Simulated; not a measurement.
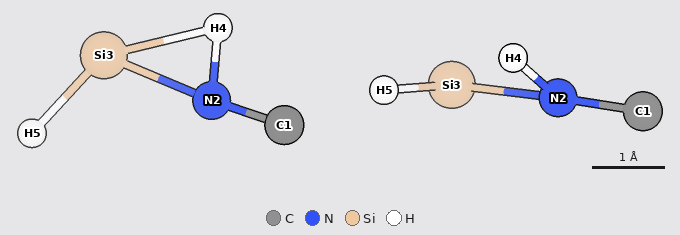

Two geometries of CH₂NSi (multiplicity 2), drawn at one scale. One is the start of a relaxation, the other its converged end. The picture is a ball-and-stick view, seen at a tilt.

These are results of an electronic-structure code, UKS PBE-D4/def2-SVP, not measurements. Set-up: force threshold 0.03 eV/Å; at most 250 steps.

### Which one is relaxed?

The right one is the relaxed one. H4 moves most after the best rigid fit: 0.96 Å. Largest moves by element: H 0.96 Å, Si 0.88 Å, C 0.38 Å, N 0.10 Å. Some distances before and after: Si3–H4 1.744 → 2.173 Å, N2–Si3 1.731 → 1.987 Å, Si3–H5 1.482 → 1.554 Å, C1–N2 1.175 → 1.238 Å. Among the angles between lasting bonds that change: N2–Si3–H5 108.1° → 86.0°, C1–N2–Si3 173.9° → 153.1°, C1–N2–H4 102.1° → 119.5°. The energy falls by 33.9 kcal/mol in 13 accepted moves (15 points after the start). Largest force component: 6.5 eV/Å at the start, 0.015 eV/Å at the end. The line search rejected the trial steps at points 12, 14 of the run, counted from 0. Cost: 19 s on 2 threads of Arm Neoverse V1, with other jobs on the host.
